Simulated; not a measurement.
Input

```
crystal:
  periodic: [false, false, false]
  atoms:
    - {symbol: Cu, position_ang: [-0.828391, -3.067373, -0.602321]}
    - {symbol: C, position_ang: [-0.341429, -1.280794, -0.249314]}
    - {symbol: C, position_ang: [-0.633052, -0.685563, 0.979434]}
    - {symbol: C, position_ang: [-0.274465, 0.631113, 1.240200]}
    - {symbol: C, position_ang: [0.383611, 1.379314, 0.276268]}
    - {symbol: C, position_ang: [0.680755, 0.803358, -0.949299]}
    - {symbol: C, position_ang: [0.321622, -0.513414, -1.208824]}
    - {symbol: H, position_ang: [-1.146958, -1.245525, 1.753277]}
    - {symbol: H, position_ang: [-0.511663, 1.072605, 2.202616]}
    - {symbol: H, position_ang: [0.663724, 2.406974, 0.479318]}
    - {symbol: H, position_ang: [1.195492, 1.380453, -1.710501]}
    - {symbol: H, position_ang: [0.567656, -0.936348, -2.176854]}
basis:
  gaussian: {orbitals: def2-TZVPP}
hamiltonian: {xc: pbe0, dispersion: d4}
output: {orbitals: {seedname: orbitals}}
```

Command:

```sh
dft run in.yaml --threads 2 --pin off --events-out ev --progress --plain --max-ram 32768MiB --backend cuda --devices 0, --max-vram 18GiB
```

Geometry: PBE0-D4/def2-TZVP.

Method: RKS PBE0-D4/def2-TZVPP.

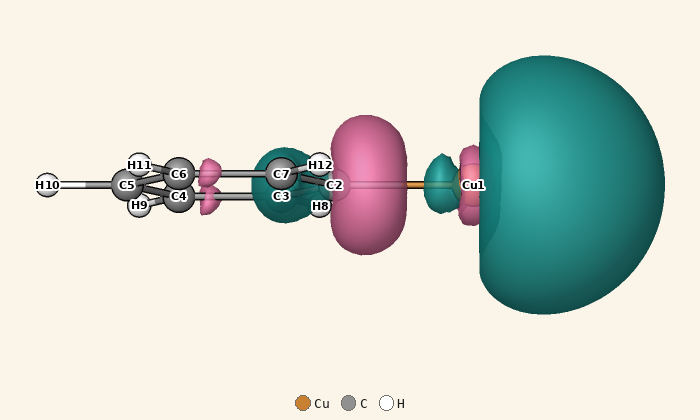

C₆H₅Cu. One frontier orbital at ±0.1 Å⁻³ᐟ² (teal and pink are the two phases), seen from one side.

> Which orbital is it: HOMO or LUMO?

The LUMO, at −1.99 eV. Its weight (Hirshfeld) is mainly on Cu1 (about 85 %) and C2 (about 10 %).

Timing: the PBE0-D4/def2-TZVPP single point behind this (12 atoms in its input) took 11 s on one NVIDIA H100 GPU, with 2 threads of AMD EPYC 7R13. The host and GPU were shared, so the time is rough. The program was a development build.
